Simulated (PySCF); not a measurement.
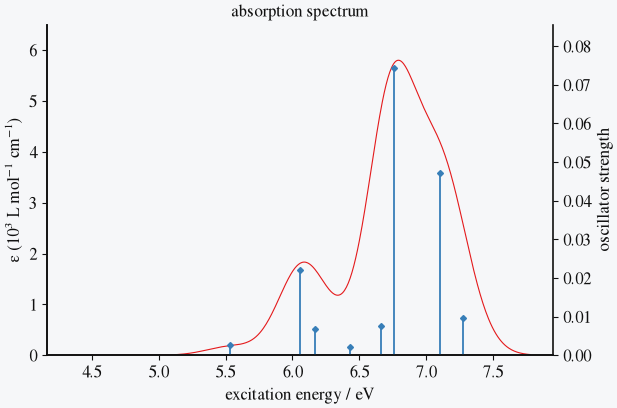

Computed absorption of C₂H₆AlN, SMILES C#[C][AlH2-][NH3+], singlet. Vertical TDDFT excitations, PBE0/def2-SVPD in PySCF, at a GFN2-xTB geometry (no frequency check), gas phase. Only the first 8 singlet excitations are included; each is broadened by a Gaussian of 1/e half-width 0.25 eV. Sticks give oscillator strengths (right axis).

**Which of the computed transitions is the brightest, and what character does the calculation give it?**

S6 at 6.76 eV (183 nm), f = 0.074, mixed, the largest part being HOMO−1 → LUMO+1 (40 %).

**Does any vertical transition fall in the visible?**

No singlet lies below 3.1 eV (beyond 400 nm), so at this level no vertical transition falls in the visible.

**List the transitions behind the spectrum.**

| state | E (eV) | λ (nm) | f | main character |
| --- | --- | --- | --- | --- |
| S1 | 5.54 | 224 | 0.003 | HOMO → LUMO (87 %) |
| S2 | 6.06 | 205 | 0.022 | HOMO−1 → LUMO (69 %) |
| S3 | 6.17 | 201 | 0.007 | HOMO−2 → LUMO (59 %) |
| S4 | 6.43 | 193 | 0.002 | HOMO−1 → LUMO+2 (82 %) |
| S5 | 6.66 | 186 | 0.008 | HOMO → LUMO+1 (72 %) |
| S6 | 6.76 | 183 | 0.074 | HOMO−1 → LUMO+1 (40 %) |
| S7 | 7.10 | 175 | 0.047 | HOMO−3 → LUMO (95 %) |
| S8 | 7.27 | 170 | 0.010 | HOMO−2 → LUMO+1 (46 %) |

Caveats: states above the negative HOMO energy depend on the basis; the tight-binding geometry is rougher than a DFT one and adds to the error; core orbitals are frozen in the response.

Run time: the TDDFT PBE0/def2-SVPD run behind this (10 atoms in its input) took 8.4 s (wall time) on one thread (processor not recorded).
